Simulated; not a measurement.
Atomic calculation, with input and output: Fr

The neutral francium atom in the configuration [Rn] 7s1 (high spin). It sits in a hard spherical wall of radius 8 bohr. Computed at this level: scalar-relativistic Kohn-Sham, LDA (Slater exchange, Perdew-Wang correlation), spin-polarised, spherical densities, point nucleus (the in-house radial solver).

Input:
```
Z 87
configuration [Rn] 7s1 6d0 7p0
relativity scalar-relativistic
functional lda,pw
spin polarised
nucleus point
wall 8 bohr
c 137.035999084
```

Energies in input and log are in hartree, lengths in bohr.

The run was one of a batch that the task file lists, launched with:
```bash
python <driver script> task.json out
```

The program's output:
```
1s      1   1.0000       -3724.26099900
2s      1   1.0000        -681.32684859
2p      1   3.0000        -575.89363285
3s      1   1.0000        -168.02610022
3p      1   3.0000        -138.32954207
3d      1   5.0000        -110.35999206
4s      1   1.0000         -40.59685615
4p      1   3.0000         -30.87945073
4d      1   5.0000         -20.37027532
4f      1   7.0000          -8.95382521
5s      1   1.0000          -8.12484758
5p      1   3.0000          -5.24528762
5d      1   5.0000          -2.09017948
6s      1   1.0000          -1.02563798
6p      1   3.0000          -0.42737910
7s      1   1.0000          -0.05109160
6d      1   0.0000           0.03104618
7p      1   0.0000           0.06916226
1s      2   1.0000       -3724.26079030
2s      2   1.0000        -681.32673477
2p      2   3.0000        -575.89353558
3s      2   1.0000        -168.02598623
3p      2   3.0000        -138.32943088
3d      2   5.0000        -110.35988535
4s      2   1.0000         -40.59668595
4p      2   3.0000         -30.87926318
4d      2   5.0000         -20.37006915
4f      2   7.0000          -8.95361195
5s      2   1.0000          -8.12443718
5p      2   3.0000          -5.24475090
5d      2   5.0000          -2.08935036
6s      2   1.0000          -1.02401521
6p      2   3.0000          -0.42296981
7s      2   0.0000          -0.02978253
6d      2   0.0000           0.04893241
7p      2   0.0000           0.08975956
Etot -24246.073183525485
Ekin 27931.194330327577
Encl -60939.12969314774
Eh 9177.34980575685
Exc -415.4876264621712
err 4.175091717987924e-09
it 15
```

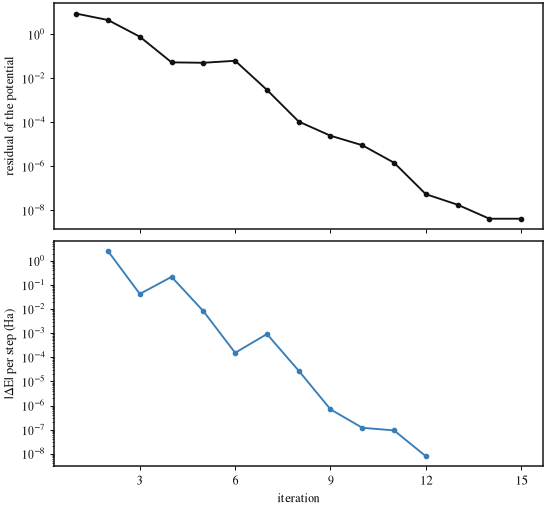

Convergence: residual of the potential and change of the energy from step to step (the smallest changes aren't drawn) against the iteration. The residual falls almost steadily, with no more than small rises or pauses. It goes from 8.8 to 4.2×10⁻⁹ in 15 steps.

Orbitals:

```csv
orbital,occupation,energy (eV),⟨r⟩ (bohr),outer maximum (bohr)
1s up,1,−101342.3,0.01480,0.00895
1s down,1,−101342.3,0.01480,0.00895
2s up,1,−18539.8,0.06221,0.0525
2s down,1,−18539.8,0.06221,0.0525
2p up,3,−15670.9,0.05720,0.0443
2p down,3,−15670.9,0.05720,0.0443
3s up,1,−4572.2,0.1605,0.148
3s down,1,−4572.2,0.1605,0.148
3p up,3,−3764.1,0.1636,0.150
3p down,3,−3764.1,0.1636,0.150
3d up,5,−3003.0,0.1484,0.122
3d down,5,−3003.0,0.1484,0.122
4s up,1,−1104.7,0.3503,0.332
4s down,1,−1104.7,0.3503,0.332
4p up,3,−840.273,0.3754,0.352
4p down,3,−840.268,0.3754,0.352
4d up,5,−554.303,0.3916,0.356
4d down,5,−554.298,0.3916,0.356
4f up,7,−243.646,0.3972,0.314
4f down,7,−243.640,0.3972,0.314
5s up,1,−221.088,0.7491,0.703
5s down,1,−221.077,0.7491,0.703
5p up,3,−142.732,0.8474,0.782
5p down,3,−142.717,0.8474,0.782
5d up,5,−56.877,1.035,0.908
5d down,5,−56.854,1.035,0.908
6s up,1,−27.909,1.760,1.57
6s down,1,−27.865,1.758,1.57
6p up,3,−11.630,2.277,1.94
6p down,3,−11.510,2.259,1.93
7s up,1,−1.390,4.393,4.25
7s down,0,−0.810,4.384,4.22
6d up,0,0.845,4.003,3.64
6d down,0,1.332,3.950,3.49
7p up,0,1.882,4.847,5.09
7p down,0,2.442,4.869,5.11
```

Slater integrals of the outer shells (hartree):

| integral | value |
| --- | --- |
| F0(7s,7s) | 0.2046 |
| F0(7s,6p) | 0.2429 |
| G1(7s,6p) | 0.0301 |
| F0(7s,6s) | 0.2501 |
| G0(7s,6s) | 0.0109 |
| F0(7s,5d) | 0.2599 |
| G2(7s,5d) | 0.0095 |
| F0(7s,6d) | 0.2125 |

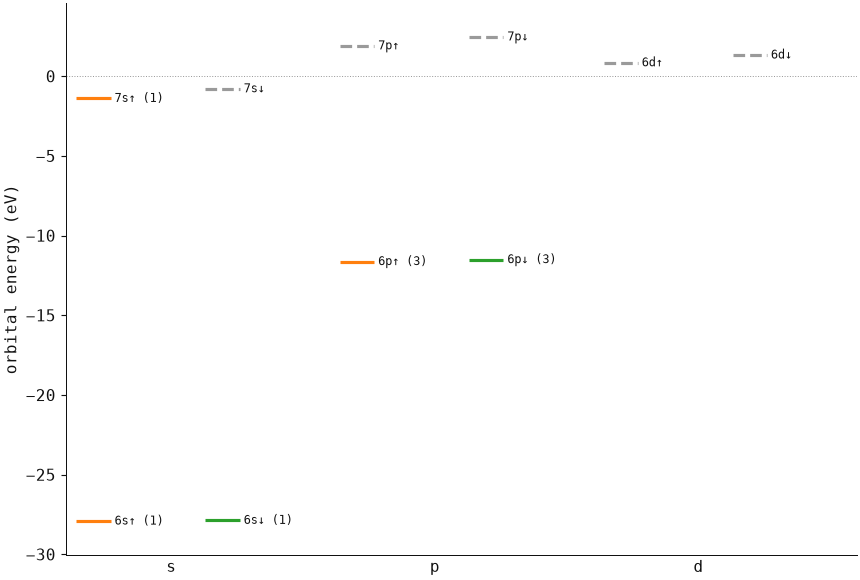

The outer levels are drawn (occupations in brackets, up spins at the left of each column and down spins at the right, empty levels dashed). The highest occupied level is 7s up at −1.39 eV. From the top down the occupied levels run 7s up (−1.39 eV), 6p down (−11.5 eV), 6p up (−11.6 eV), 6s down (−27.9 eV), 6s up (−27.9 eV). The lowest empty level drawn is 7s down at −0.810 eV. The largest exchange splitting (down less up) among the shells drawn in both spins is that of 7s, 0.580 eV.

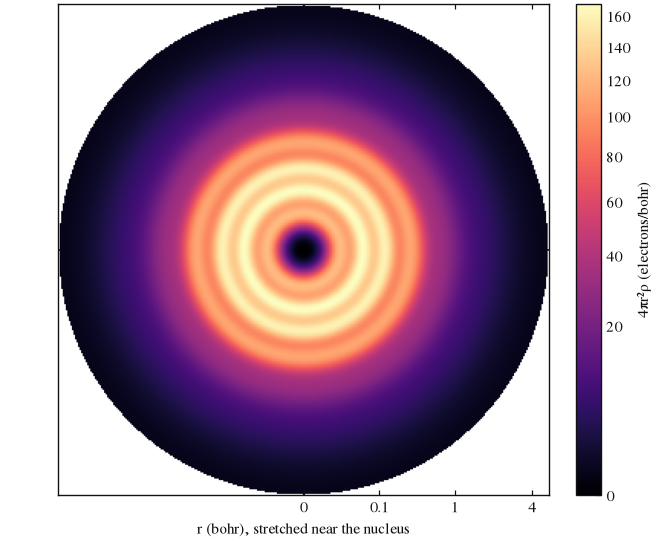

The radial density 4πr²ρ as a disc about the nucleus, with the radius drawn as r to the power 0.3. There are 4 maxima, at r = 0.00950, 0.0459, 0.127 and 0.321 bohr, parted by minima at 0.0189, 0.0811 and 0.228 bohr, inside which lie 1.9, 10.9 and 30.0 electrons. The configuration has 7 principal shells, so not every shell has a maximum of its own.

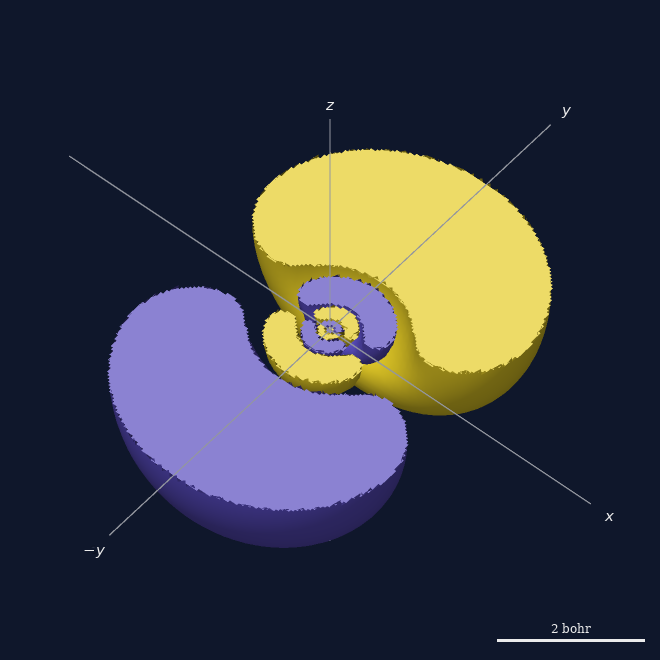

One occupied orbital of down spin is shown. The surface of constant |ψ| that holds about 80 % of the electron is drawn, yellow where ψ is positive and blue where it is negative, with the half in front of the xy plane cut away and the cut face painted. The radial function comes from the spherical calculation and is multiplied by a real spherical harmonic; the overall sign is chosen so that the largest lobe of P(r) is positive; at the scalar-relativistic level it is the large component. It is 6p(y) of down spin. It has the nodal plane xz and 4 radial nodes, at r = 0.0641, 0.183, 0.428 and 1.01 bohr; only the outer 2 can be made out at this scale. The outermost maximum of P² lies at 1.93 bohr, ⟨r⟩ = 2.26 bohr, 90 % of the charge lies within 3.32 bohr, and the eigenvalue is −11.5 eV, with 3 electrons in the shell for this spin.

Summary:

| quantity | value |
| --- | --- |
| outcome | converged |
| total energy | −24246.0732 hartree |
| kinetic energy | 27931.1943 hartree |
| electron–nucleus energy | −60939.1297 hartree |
| Hartree energy | 9177.3498 hartree |
| exchange–correlation energy | −415.487626 hartree |
| radius at density 0.001 e/bohr³ | 5.11 bohr |
| pressure on the wall | 0.711 GPa |
| SCF iterations | 15 |
| hardware | 1 CPU thread, shared host |

Timing: the run behind this took 0.43 s on one thread (processor not recorded).
